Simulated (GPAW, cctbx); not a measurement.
# How far are the atoms of Hg2Pb from free atoms?

Aim: compute the bonding part of the density of Hg2Pb, find which reflections carry it, and see how it biases an ordinary refinement.

The cell comes from substitution in a known structure type and wasn't matched to any measured phase. All numbers below are calculated.

**1. Find the equilibrium geometry**

The density hangs on the geometry, so cell and atoms are relaxed first, with the symmetry held. The cutoff is set higher than for the density because stress converges slowly with plane waves.

Settings: GPAW 26.7.0, PBE, 570 eV, 6×5×5 k-points (along the axes of the calculation cell), Fermi–Dirac width 0.1 eV, BFGS to 0.03 eV/Å.

```text
cell
1.0
     0.000000000    0.000000000    3.448000000
     4.808000000    0.000000000    0.000000000
    -2.404000000    4.163850141    0.000000000
Pb Hg
1 2
Direct
0.000000000 0.000000000 0.000000000
0.500000000 0.666666667 0.333333333
0.500000000 0.333333333 0.666666667
```

```console
$ OMP_NUM_THREADS=1 mpirun -n 4 gpaw python run.py > gpaw.log
```

```text
BFGS:    0       -5.006975        2.141107
BFGS:    1       -5.149214        1.746480
BFGS:    2       -5.469167        0.439807
BFGS:    3       -5.492267        0.171253
...
BFGS:    8       -5.522113        0.282862
BFGS:    9       -5.533715        0.111597
BFGS:   10       -5.535973        0.010016
cell  3.3790 5.3001 5.3001  120.00 90.00 90.00
volume 82.203 A^3, largest force 0.000 eV/A, largest stress 0.06 GPa
```

The cell moved far, while the k-mesh and basis were chosen for the start, so the final shape may be somewhat biased.

After 10 steps the volume has changed by +19.1 % and the energy by -0.529 eV; the largest stress left is 0.06 GPa. It took 56 s on 4 cores of AMD EPYC 9R14 (Zen 4) (shared host), peak memory 0.97 GiB.

Relaxed structure: P6/mmm (no. 191), a = 5.3001 Å, b = 5.3001 Å, c = 3.3790 Å, α = 90.00°, β = 90.00°, γ = 120.00°.

```csv
atom,mult.,x,y,z
Pb1,1,0,0,0
Hg1,2,2/3,1/3,1/2
```

**2. Density and charge transfer**

X-rays see the whole electron density, so the PAW density is rebuilt with its core regions. Subtracting spherical free atoms from the same code cancels the cores and leaves the deformation density Δρ, the part due to bonding.

Settings: PBE, 450 eV, 7×5×5 k-points (along the axes of the calculation cell), Fermi–Dirac width 0.1 eV; primitive cell of 3 atoms.

```console
$ OMP_NUM_THREADS=1 mpirun -n 4 gpaw python run.py > gpaw.log
```

```text
|iter:   1|       0s |   -5.415177 | -0.13 |       |
|iter:   2|       0s |   -5.390255 | -2.26 | -1.63 |
|iter:   3|       1s |   -5.343834 | -2.44 | -1.67 |
...
|iter:   8|       3s |   -5.375261c| -5.78 | -4.14c|
|iter:   9|       3s |   -5.375267c| -6.32 | -4.71c|
|iter:  10|       3s |   -5.375267c| -7.73c| -5.36c|
```

```text
grid (36, 54, 54)  electrons 242.000  moved by bonding 0.432 e
deformation density beyond 0.5 A of the nuclei: max 0.021, min -0.037 e/A^3
atom        x       y       z   Voronoi charge  moment
Pb1    0.0000  0.0000  0.0000     -0.010       0.00
Hg2    0.5000  0.6667  0.3333      0.005       0.00
Hg3    0.5000  0.3333  0.6667      0.005       0.00
mean inner potential of superposed free atoms 20.271 V
total magnetic moment 0.000 muB
```

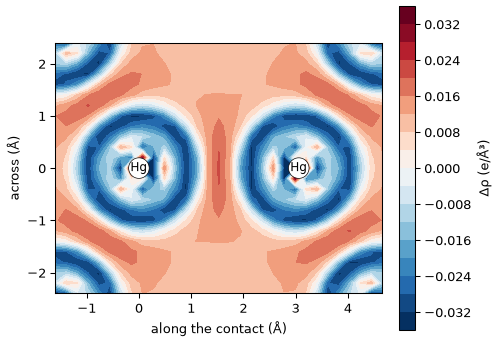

Deformation density in a plane through the shortest contact of the Hg atom at the origin; red gains electrons, blue loses them.

Hardly any net charge crosses the Voronoi midplanes, which need not mean no transfer: free-atom tails already reach into the neighbours' cells. Along the shortest contact from the Hg atom at the map's origin, Hg–Hg at 3.06 Å, Δρ is +0.02 e/Å³ at the midpoint: little piles up between the atoms, as is usual in a metallic crystal, which this run finds. At the midpoints of other shortest contacts it is +0.01 (Pb–Pb, 3.38 Å) e/Å³. Point values carry grid noise of about 0.01 e/Å³. The run needed 10 iterations, 8.7 s.

**3. From the density to structure factors**

The Fourier components of Δρ, added to those of the free atoms, give the static X-ray structure factors; the Mott–Bethe relation turns them into the Fourier components V of the potential that fast electrons feel.

```text
static structure factors of the conventional cell: F in electrons, V (Mott-Bethe) in volts
   h  k  l      d  |F| table  |F| free   |F| DFT   change   |V| free  |V| DFT  change %
   1  0  0  4.5900     1.515     1.466     1.529    0.064     0.628    0.553    -11.9
   0  0  1  3.3790    70.918    70.940    70.870   -0.070     4.495    4.539      1.0
   1  0  1  2.7212   140.264   140.220   140.087   -0.133     8.993    9.047      0.6
   1  1  0  2.6500   208.437   208.385   208.204   -0.181    13.163   13.234      0.5
   2  0  0  2.2950     1.500     1.498     1.575    0.077     0.148    0.125    -15.4
   1  1  1  2.0852    63.307    63.249    63.171   -0.078     3.576    3.595      0.5
   2  0  1  1.8985   127.450   127.380   127.390    0.011     6.958    6.956     -0.0
   2  1  0  1.7349     1.510     1.576     1.590    0.015     0.071    0.069     -3.5
   0  0  2  1.6895   183.009   182.841   182.886    0.045     9.416    9.408     -0.1
   1  0  2  1.5855     1.504     1.578     1.573   -0.005     0.059    0.060      1.1
   2  1  1  1.5433   118.424   118.328   118.382    0.053     5.800    5.793     -0.1
   3  0  0  1.5300   176.282   176.101   176.203    0.103     8.602    8.588     -0.2
   1  1  2  1.4246   171.212   171.042   171.108    0.067     8.030    8.022     -0.1
   3  0  1  1.3938    54.546    54.415    54.468    0.053     2.555    2.549     -0.2
```

The largest X-ray change is -0.18 e on 110, 0.1 % of |F|. For electrons V goes as (Z − F)/g², so a change of F counts against Z − F, which is small at low angle and wherever the atoms' terms cancel: |V| of 200 moves by -15.4 % (0.15 to 0.12 V) against +5.1 % in |F|. The last three rows still change by up to 0.10 e; the table stops while the angles are still low. The tabulated Hartree–Fock atoms differ from the free DFT atoms by up to 0.18 e, so the choice of reference atom matters too.

**4. How cheap can the run be?**

Cutoff and k-mesh: one is changed at a time, to find what the result needs.

| run | ΔF 110 (e) | ΔF 101 (e) | ΔF 300 (e) | q(Pb) (e) | moved (e) | time |
| --- | --- | --- | --- | --- | --- | --- |
| 450 eV 7×5×5 | -0.181 | -0.133 | +0.103 | -0.010 | 0.432 | 8.7 s |
| 250 eV 7×5×5 | -0.201 | -0.150 | +0.079 | +0.004 | 0.440 | 5.8 s |
| 350 eV 7×5×5 | -0.185 | -0.137 | +0.091 | -0.008 | 0.401 | 8.2 s |
| 750 eV 7×5×5 | -0.182 | -0.132 | +0.103 | -0.009 | 0.458 | 15 s |
| 450 eV 2×2×2 | -0.172 | -0.107 | +0.095 | -0.079 | 0.396 | 6.3 s |
| 450 eV 4×3×3 | -0.218 | -0.100 | +0.097 | -0.002 | 0.427 | 8.2 s |

Within 0.01 e of the base on all three: 750 eV 7×5×5. The largest error, 0.037 e, comes with 450 eV 4×3×3. Times are from shared hosts.

**5. What a spherical-atom refinement makes of it**

Routine crystallography fits spherical atoms. To see the bias, intensities are simulated from tabulated atoms plus the DFT change ΔF, so that bonding alone can misfit (5422 reflections of the full sphere, merged to the counts below, to 0.4 Å, 1 % proportional noise plus counting noise, assumed isotropic U as listed, Δρ smeared by the mean U) and refined with cctbx over different ranges.

| range | data | R1 | GooF | U Pb1 (true 0.0031) | U Hg1 (true 0.0032) | largest shift (Å) | Δρ max, min (e/Å³) |
| --- | --- | --- | --- | --- | --- | --- | --- |
| all data | 314 | 0.0029 | 0.93 | 0.0031 | 0.0032 | 0.0000 | 0.54, -0.83 |
| low resolution, d > 0.84 | 47 | 0.0028 | 1.02 | 0.0031 | 0.0031 | 0.0000 | 0.23, -0.17 |
| high order, d < 0.75 | 254 | 0.0029 | 0.91 | 0.0031 | 0.0032 | 0.0000 | 0.47, -0.84 |
| occupancies free, d > 0.7 | 70 | 0.0027 | 0.97 | 0.0031 | 0.0032 | 0.0000 | 0.31, -0.21 |

With all data GooF is 0.93, so at this noise the bonding hardly shows; the top residual peak, near noise level, lies 1.98 Å from Pb and 2.38 Å from Hg. No U is off by more than 3 s.u. at low resolution. Symmetry fixes every coordinate, so the shifts are zero by construction. With Pb1 held at 1 and the scale free, the other occupancies refine to Hg1 1.000(0.001), within three s.u. of full.

**6. Answer**

Bonding moves 0.43 e in the primitive cell of Hg2Pb and changes the structure factors of the conventional cell in the table above by at most 0.18 e (110, 0.1 %), and among reflections above 2 % of the strongest by up to 0.1 % (111). The shortest bond, Hg–Hg, has Δρ = +0.02 e/Å³ at its midpoint, with no localised bond charge. Within 0.01 e of the base on all three: 750 eV 7×5×5. The largest error, 0.037 e, comes with 450 eV 4×3×3. With all data GooF is 0.93, so at this noise the bonding hardly shows. Limits: static density, frozen cores, no spin–orbit coupling.

[Outputs are excerpts: Python notices, other lines and further rows are left out; steps that failed or that the build refused (PBEsol, TPSS) are not shown.]

[Logs are printed without paths, hosts, clocks, repeated set-up lines and the standing remarks that a program may print on its own settings, such as how far it seeks lower states.]
